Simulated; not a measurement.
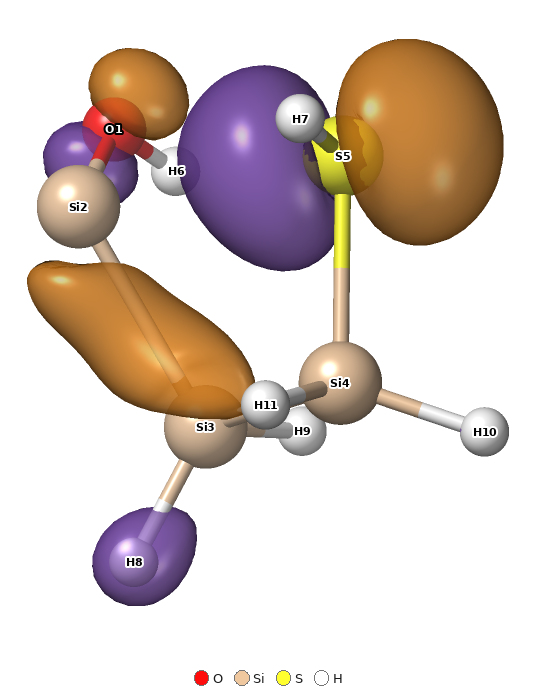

Figure 1: H₆OSSi₃. The HOMO−1 at ±0.15 Å⁻³ᐟ² (orange and purple are the two phases), seen at an oblique angle.

The calculation used RKS B3LYP-D4/def2-SVP.

```xyz
11

O    -1.9163    1.8743    1.0103
Si   -0.3545    1.7908    0.3975
Si    0.2270   -0.5592    1.0098
Si    0.5874   -1.1079   -1.2376
S    -0.9975    0.2655   -2.0065
H    -2.3397    1.0980    1.3970
H    -0.2443    0.9326   -2.9122
H     1.4156   -0.8661    1.8658
H    -0.9206   -1.4090    1.4807
H     0.3634   -2.4656   -1.8131
H     1.8707   -0.5706   -1.7769
```

### Where does this orbital lie, and at what energy?

Its weight (Hirshfeld) is mainly on S5 (about 55 %), Si3 (about 10 %), Si2 (about 10 %) and O1 (about 10 %). Its energy is −7.49 eV.

The B3LYP-D4/def2-SVP relaxation behind this (11 atoms in its input) took 88 s (wall time) on 2 threads of Arm Neoverse V1, with a peak memory of 0.29 GiB. The host was shared, so the time is rough. The program was a development build.
